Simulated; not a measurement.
# Layer-resolved density of states of P/Al(100)

The density of states of P/Al(100), projected onto the atoms of each layer (PBE, 6 × 6 k-points in the plane). Symbols along the top name the layers, the dashed line is the Fermi level. The brightest or darkest 1 % of values share one colour.

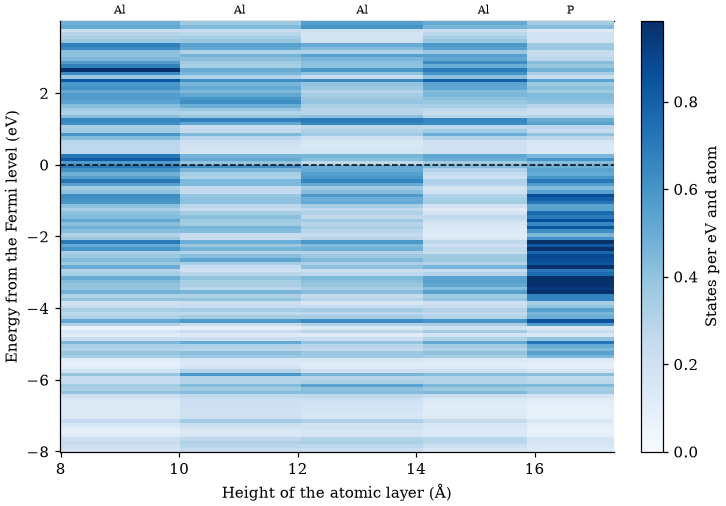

Within 1 eV of the Fermi level the Al layer at 9.0 Å has the most states, 0.51 per eV and atom, and the Al layer at 15.1 Å the fewest, 0.31. There is one P atom to 16.4 Å² of surface. P sits on the upper face alone, in hollows; whether it would rather sit elsewhere isn't told here. The lower face is bare.

Values given without a source come from calculations.

The run (relaxation of atoms and DOS, PBE, Al8P, 18 atoms, k-mesh 6×6×1, cutoff 420 eV) took 77 s on 2 threads of Arm Neoverse V1, shared host.
